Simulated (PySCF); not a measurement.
**C$_{3}$H$_{8}$FNOSi: density, localisation and related maps**

The calculation's input:

```
{"job": {"kind": "uv", "xc": "PBE0", "basis": "def2-SVPD", "nstates": 6, "ntriplets": 2}, "charge": 0, "multiplicity": 1}
C      2.835492     0.876251     0.737678
N      1.820417     0.166413     0.885969
Si     1.082557    -1.123178     0.014051
F      1.717858    -1.470051    -1.421100
O     -0.403179    -0.701910    -0.423396
C     -1.455489    -0.174050     0.338717
C     -2.418816     0.565581    -0.576694
H      3.538084     0.790893    -0.095848
H      3.059472     1.642296     1.477749
H      1.196681    -2.303474     0.845818
H     -1.966737    -1.001416     0.845830
H     -1.058508     0.503581     1.101650
H     -3.237435     0.982199     0.003495
H     -1.895763     1.369876    -1.087356
H     -2.819046    -0.115023    -1.323165
```

Command:

```sh
OMP_NUM_THREADS=1 python probes_run.py task.json out
```

Geometry: GFN2-xTB.

Level of theory: PBE0/def2-SVPD, SCF density, gas phase (PySCF).

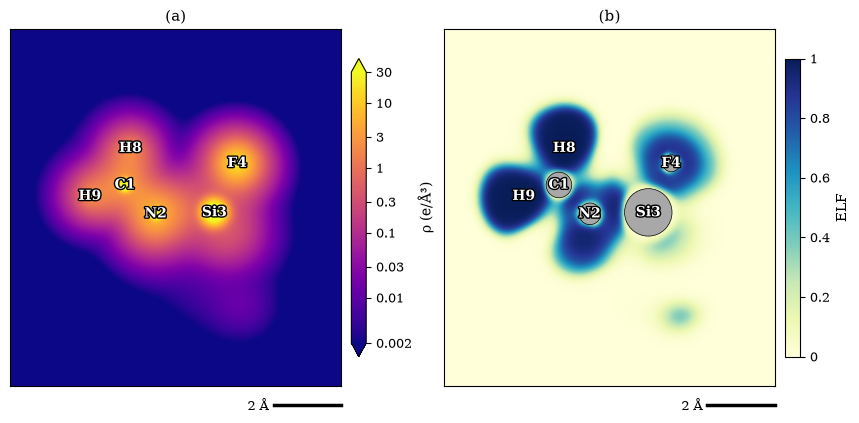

Figure 1. (a) electron density; (b) electron localisation function on the plane of atoms N2, C1 and H8. Grey discs cover the atomic cores in the ELF map.

Interpret the plot.

Answer. Atoms in the plane: C, N, Si, F and H. C–N (1.25 Å): ρ at the midpoint is about 2.9 e/Å³; the ELF peaks at about 0.90 between the atoms: a multiple bond. Si–F (1.61 Å): the density is about 1 e/Å³ at the midpoint; the ELF peaks at about 0.85 in the valence shell of F, 0.6 Å from its nucleus, and is about 0.45 at the midpoint. Si–N (1.72 Å): ρ at the midpoint is about 1.1 e/Å³; the ELF peaks at about 0.90 between the atoms; a shared but strongly polarised pair. C–H (1.09 Å): ρ is about 2 e/Å³ halfway; the ELF climbs to about 1 towards the hydrogen, as it does in any bond to H (an ordinary covalent bond to hydrogen). The ELF also peaks beside N2 and F4, away from the bonds: lone-pair regions.

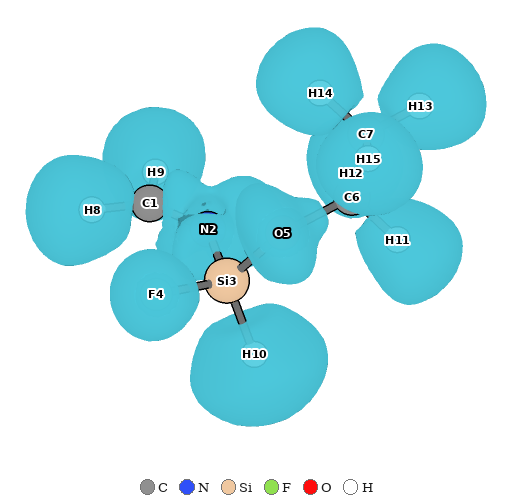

Figure 2. Isosurface of the electron localisation function at 0.75 (cyan), seen at an oblique angle. Only the valence region is drawn (cores and ρ < 0.01 e/Å³ removed).

Identify the bonds, lone pairs and shells in this picture.

Answer. The surface consists of one region between bonded C–C atoms (shared pairs), eight regions around hydrogen nuclei, one region on N in which the atom's valence shell and bonds are merged, one region on O in which the atom's valence shell and bonds are merged and one region wrapped around F (its lone pairs, merged into a ring or cap).


 C–O (1.40 Å): the ELF peaks at about 0.90 between the atoms, as expected for a shared but strongly polarised pair.

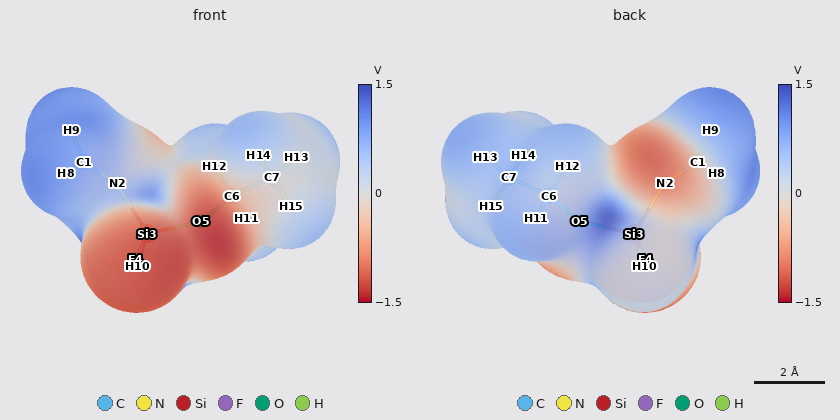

Figure 3. The electrostatic potential painted on the density surface at 0.002 e/bohr³, seen from the front and from behind; the colour scale runs from red (negative) to blue (positive).

Describe the electrostatic potential map.

Answer. The most negative region (about −1.3 V) lies over F4 and O5, the most positive (about +1.2 V) over Si3.

What dipole moment does the calculation give?

Answer. Its dipole moment is 2.18 D.

Cost: the TDDFT PBE0/def2-SVPD run behind this (15 atoms in its input) took 73 s on one thread of Arm Neoverse N1, with a peak memory of 0.86 GiB. The host was shared, so the time is rough.
